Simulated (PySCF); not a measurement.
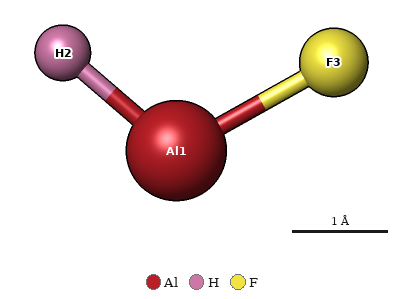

**Figure 1.** The structure as given in the input (ball-and-stick view, seen on its broad side; atoms are numbered from 1 in the order of the input). Sticks mark near contacts. Bond lengths as drawn: Al–F 1.90 Å and Al–H 1.58 Å.

# AlHF: single-point calculation

System: AlHF, multiplicity 2.
Method: UKS-based PBE0, Al def2-TZVP, H def2-TZVP, F def2-TZVP; non-relativistic Hamiltonian; density fitting (PySCF 2.14.0).

Input:
```python
from pyscf import gto, scf, dft
mol = gto.M(atom='''
Al     0.000000     0.000000     0.000000
H     -1.294300     0.000000     0.906300
F      1.556400     0.000000     1.089800''',
    basis={'Al': 'def2-TZVP', 'H': 'def2-TZVP', 'F': 'def2-TZVP'},
    charge=0, spin=1)
mf = dft.UKS(mol, xc='PBE0')
mf.grids.atom_grid = (50, 194)
aux = {'Al': 'def2-universal-JKFIT', 'H': 'def2-universal-JKFIT', 'F': 'def2-universal-JKFIT'}
mf = mf.density_fit(auxbasis=aux)
mf.conv_tol = 1e-08
mf.diis_space = 10
mf.max_cycle = 60
mf.init_guess = 'minao'
mf.verbose = 4
mf.kernel()
```

The script is an equivalent of the set-up of the self-consistent field. The run itself was carried out by a driver, which started from the orbitals of the step before it where there was one and computed the further properties.

Hardware: 2 threads of Arm Neoverse V2, 112 GiB of memory available, shared host.

Launch command:
```bash
OMP_NUM_THREADS=2 python axn.py task.json out
```

Output:
```
init E= -342.50323585759
  alpha nocc = 12  HOMO = -0.170303117773038  LUMO = -0.0685894731083928
  beta  nocc = 11  HOMO = -0.395533379629327  LUMO = -0.170303117773038
cycle= 1 E= -342.619001976987  delta_E= -0.116  |g|= 0.483  |ddm|= 0.972
  alpha nocc = 12  HOMO = -0.162473338204173  LUMO = -0.0589947240988451
  beta  nocc = 11  HOMO = -0.178968028187278  LUMO = -0.122958105736582
  HOMO = -0.162473338204  LUMO = -0.122958105737  gap/eV = 1.07526
cycle= 2 E= -341.887353584929  delta_E= 0.732  |g|= 1.49  |ddm|= 0.971
  alpha nocc = 12  HOMO = -0.240791833448043  LUMO = -0.057130628312251
  beta  nocc = 11  HOMO = -0.358772816134541  LUMO = -0.128153133061275
  HOMO = -0.240791833448  LUMO = -0.128153133061  gap/eV = 3.06506
cycle= 3 E= -342.712399754154  delta_E= -0.825  |g|= 0.0353  |ddm|= 0.718
  alpha nocc = 12  HOMO = -0.244660565961063  LUMO = -0.054774216436499
  beta  nocc = 11  HOMO = -0.355980388033944  LUMO = -0.118680792352492
  HOMO = -0.244660565961  LUMO = -0.118680792352  gap/eV = 3.42808
cycle= 4 E= -342.713202846746  delta_E= -0.000803  |g|= 0.0229  |ddm|= 0.0613
  alpha nocc = 12  HOMO = -0.245110478055608  LUMO = -0.0540423794915128
  beta  nocc = 11  HOMO = -0.358316523550451  LUMO = -0.116554164152269
  HOMO = -0.245110478056  LUMO = -0.116554164152  gap/eV = 3.49820
cycle= 5 E= -342.713422465351  delta_E= -0.00022  |g|= 0.00499  |ddm|= 0.0205
  alpha nocc = 12  HOMO = -0.244447506204416  LUMO = -0.0534121312588027
  beta  nocc = 11  HOMO = -0.358991751745564  LUMO = -0.114854231378345
  HOMO = -0.244447506204  LUMO = -0.114854231378  gap/eV = 3.52641
cycle= 6 E= -342.713442045798  delta_E= -1.96e-05  |g|= 0.00103  |ddm|= 0.00707
  alpha nocc = 12  HOMO = -0.244612913971409  LUMO = -0.0535219543089553
  beta  nocc = 11  HOMO = -0.359071083478477  LUMO = -0.114802527651548
  HOMO = -0.244612913971  LUMO = -0.114802527652  gap/eV = 3.53232
cycle= 7 E= -342.713443366371  delta_E= -1.32e-06  |g|= 0.000298  |ddm|= 0.00233
  alpha nocc = 12  HOMO = -0.244616163610786  LUMO = -0.0535118561634533
  beta  nocc = 11  HOMO = -0.358999739842105  LUMO = -0.114784446818028
  HOMO = -0.244616163611  LUMO = -0.114784446818  gap/eV = 3.53290
cycle= 8 E= -342.713443486657  delta_E= -1.2e-07  |g|= 7.54e-05  |ddm|= 0.000693
  alpha nocc = 12  HOMO = -0.244604545333168  LUMO = -0.0535078449665107
  beta  nocc = 11  HOMO = -0.359011892821187  LUMO = -0.114783051987409
  HOMO = -0.244604545333  LUMO = -0.114783051987  gap/eV = 3.53262
cycle= 9 E= -342.713443500996  delta_E= -1.43e-08  |g|= 3.51e-05  |ddm|= 0.000248
  alpha nocc = 12  HOMO = -0.244605427776385  LUMO = -0.0535065119876563
  beta  nocc = 11  HOMO = -0.35901606695676  LUMO = -0.114787407372425
  HOMO = -0.244605427776  LUMO = -0.114787407372  gap/eV = 3.53253
cycle= 10 E= -342.713443502218  delta_E= -1.22e-09  |g|= 5.79e-06  |ddm|= 7.1e-05
  alpha nocc = 12  HOMO = -0.244604612589043  LUMO = -0.0535052979396582
  beta  nocc = 11  HOMO = -0.359016315821491  LUMO = -0.114786883712014
  HOMO = -0.244604612589  LUMO = -0.114786883712  gap/eV = 3.53252
```

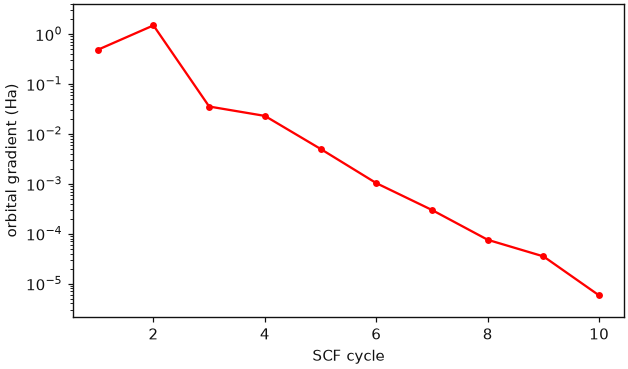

**Figure 2.** Convergence of the self-consistent field: orbital gradient against the SCF cycle. The residual comes down, with one marked jump up, by a factor of about 3, at step 2.

```
Extra cycle  E= -342.713443502257  delta_E= -3.97e-11  |g|= 4.27e-06  |ddm|= 1.19e-05
converged SCF energy = -342.713443502257  <S^2> = 0.75359364  2S+1 = 2.0035904
```

Results in brief:

| quantity | value |
| --- | --- |
| outcome | converged |
| SCF energy | −342.713444 hartree |
| wall time | 2.5 s (CPU time 3.9 s) |
| peak memory | 0.29 GiB |
